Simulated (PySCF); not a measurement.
# NMR shielding calculation of C6H16Si

C6H16Si, SMILES CC[SiH](CC)CC, computed with GIAO wB97X-D/pcSseg-1 NMR shielding, non-relativistic, IEF-PCM chloroform (PySCF 2.14.0).

The geometry comes from this level: PBE0-D3(BJ)/def2-SVP. Figures and captions count atoms from 1; the log counts them from 0 in places.

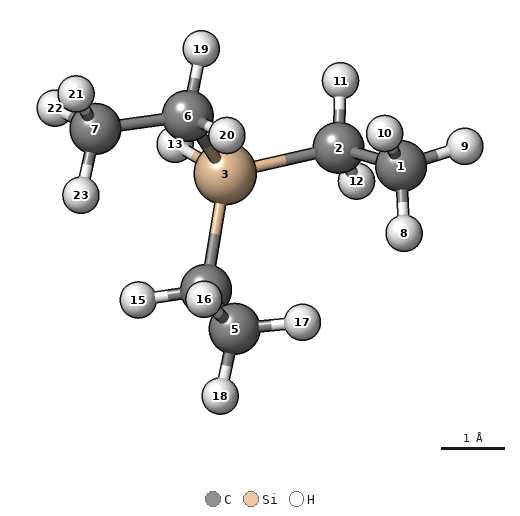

**Figure 1.** The structure (ball-and-stick view, seen at a tilt; atoms are numbered from 1 in the order of the input). Bond lengths as drawn: C–C 1.53 Å, C–H 1.10 to 1.11 Å, C–Si 1.89 to 1.90 Å and H–Si 1.50 Å.

**The input**
```
{"job": {"xc": "wB97X-D", "basis": "pcSseg-1", "solvent": "chloroform", "kind": "nmr", "pop": false}, "charge": 0, "multiplicity": 1}
C      2.288238    -1.222289     0.004445
C      1.734928    -0.396025    -1.153896
Si     0.045365     0.414098    -0.886806
C     -1.359047    -0.848266    -0.725655
C     -1.444365    -1.591099     0.605704
C      0.084903     1.544249     0.629602
C     -1.213823     2.306776     0.879757
H      1.648559    -2.089432     0.230545
H      3.294479    -1.613031    -0.216066
H      2.367147    -0.628669     0.929219
H      2.436944     0.419126    -1.405789
H      1.667147    -1.013009    -2.067563
H     -0.241796     1.253200    -2.100050
H     -1.266169    -1.563407    -1.562151
H     -2.302285    -0.305241    -0.913243
H     -1.571445    -0.895937     1.450564
H     -0.537221    -2.180001     0.809462
H     -2.295894    -2.289596     0.630774
H      0.926782     2.248220     0.503939
H      0.343598     0.929147     1.510584
H     -1.147068     2.957456     1.766380
H     -1.476734     2.947550     0.022291
H     -2.062919     1.622992     1.042884
```

The first line tells a small driver script what to run in PySCF; the rest is the geometry in Å.

Run as:
```bash
OMP_NUM_THREADS=1 python <driver script> task.json out
```

**Log**
```
coarse grid: 18064 points
cycle   1  E = -527.5867915835  dE =  3.989e-01  |g| = 3.291e-01  |ddm| = 3.918e+00
cycle   2  E = -527.6045572071  dE = -1.777e-02  |g| = 2.321e-01  |ddm| = 4.499e-01
cycle   3  E = -527.6179103455  dE = -1.335e-02  |g| = 2.689e-02  |ddm| = 1.802e-01
cycle   4  E = -527.6181479163  dE = -2.376e-04  |g| = 3.843e-03  |ddm| = 4.453e-02
cycle   5  E = -527.6181518059  dE = -3.890e-06  |g| = 1.338e-03  |ddm| = 7.952e-03
final grid: 165128 points
cycle   6  E = -527.6683719357  dE = -2.353e-04  |g| = 4.940e-03  |ddm| = 4.373e-02
cycle   7  E = -527.6683769206  dE = -4.985e-06  |g| = 3.509e-03  |ddm| = 9.184e-03
cycle   8  E = -527.6683797382  dE = -2.818e-06  |g| = 4.518e-04  |ddm| = 2.553e-03
cycle   9  E = -527.6683798374  dE = -9.925e-08  |g| = 1.010e-04  |ddm| = 1.213e-03
cycle  10  E = -527.6683798409  dE = -3.497e-09  |g| = 2.837e-05  |ddm| = 2.274e-04
cycle  11  E = -527.6683798413  dE = -3.606e-10  |g| = 1.317e-05  |ddm| = 8.972e-05
```

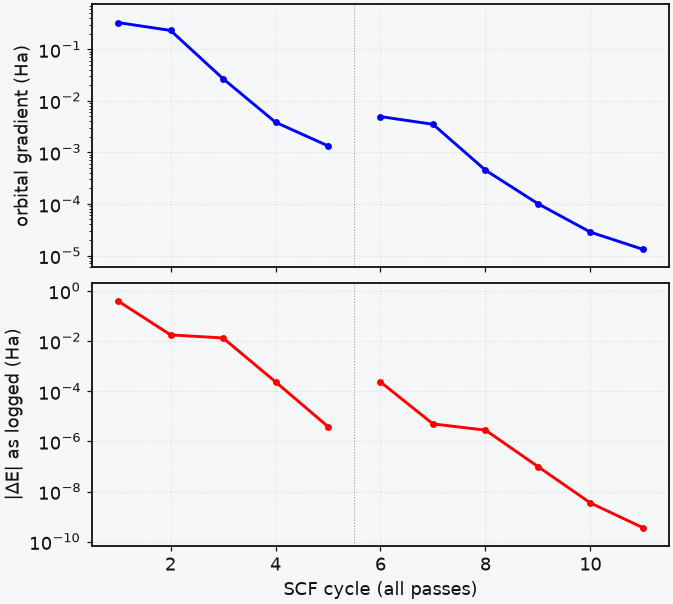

**Figure 2.** Convergence of the self-consistent field: orbital gradient and size of the energy change against the SCF cycle. The dotted line marks the change from a coarse to the final integration grid. The first 5 cycles use a coarse grid, the final grid takes over at cycle 6, and the field converges after 11 cycles in all.

```
converged SCF energy = -527.6683798413

GIAO shielding tensors (ppm)
atom      isotropic    diamagn.    paramagn.     s11        s22        s33       span
  0 C      174.207     247.219     -73.013    167.312    171.447    183.861     16.549
  1 C      176.607     254.373     -77.766    172.767    178.429    178.626      5.859
  2 Si     359.193     882.581    -523.388    327.392    362.675    387.512     60.121
  3 C      180.183     254.658     -74.474    173.529    179.114    187.906     14.378
  4 C      174.685     247.881     -73.196    167.148    172.361    184.545     17.397
  5 C      182.855     256.177     -73.322    169.560    184.468    194.537     24.978
  6 C      174.999     245.389     -70.391    168.589    169.887    186.519     17.930
  7 H       30.330      31.542      -1.212     25.070     30.235     35.686     10.617
  8 H       30.152      27.853       2.299     24.913     27.334     38.208     13.295
  9 H       30.453      31.729      -1.276     25.592     30.428     35.340      9.748
 10 H       30.841      31.591      -0.750     26.329     28.832     37.363     11.034
 11 H       30.782      31.533      -0.752     26.610     28.642     37.093     10.482
 12 H       27.618      31.608      -3.990     24.735     25.514     32.603      7.868
 13 H       30.827      31.965      -1.138     26.696     28.554     37.230     10.534
 14 H       30.675      32.186      -1.512     26.768     28.301     36.954     10.185
 15 H       30.401      32.246      -1.845     25.429     30.537     35.237      9.808
 16 H       30.386      32.047      -1.661     24.987     30.148     36.024     11.037
 17 H       30.147      28.544       1.604     25.041     27.175     38.226     13.185
 18 H       31.021      32.522      -1.501     25.238     30.195     37.628     12.389
 19 H       30.525      34.969      -4.444     26.577     29.712     35.286      8.708
 20 H       30.066      27.689       2.377     24.848     27.258     38.093     13.245
 21 H       30.473      29.072       1.401     25.958     28.302     37.159     11.202
 22 H       30.465      30.749      -0.285     24.995     30.628     35.770     10.776
```

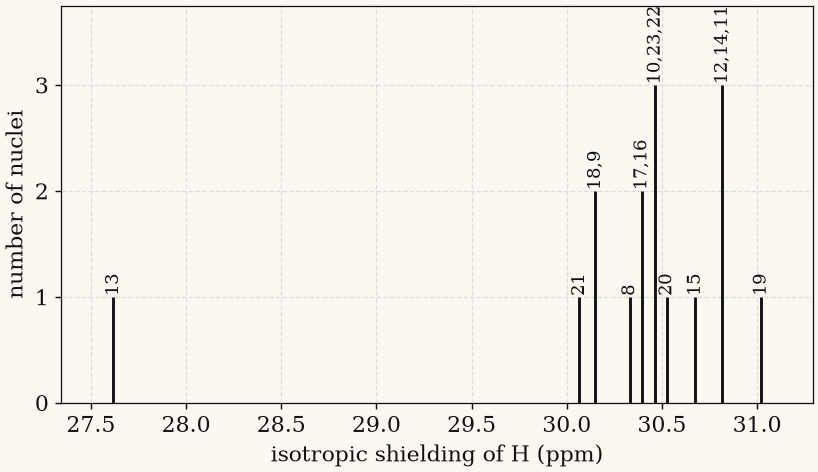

**Figure 3.** Isotropic shieldings of the hydrogen nuclei in this fixed geometry, labelled by atom number; shielding grows to the right, so chemical shift grows to the left. The least shielded is H13 (27.6 ppm), the most shielded H19 (31.0 ppm).

**Key numbers**

```tsv
quantity	value
outcome	converged
total energy	−527.668380 hartree
HOMO	−9.62 eV
LUMO	2.92 eV
dipole moment	0.69 D
isotropic shielding, C	174.2 to 182.9 ppm
isotropic shielding, Si	359.2 ppm
isotropic shielding, H	27.6 to 31.0 ppm
hardware	1 CPU thread, shared host
wall time	26 s
peak memory	1.3 GiB
```

Hardware: one thread of AMD EPYC 9B45. The machine was shared with other jobs.
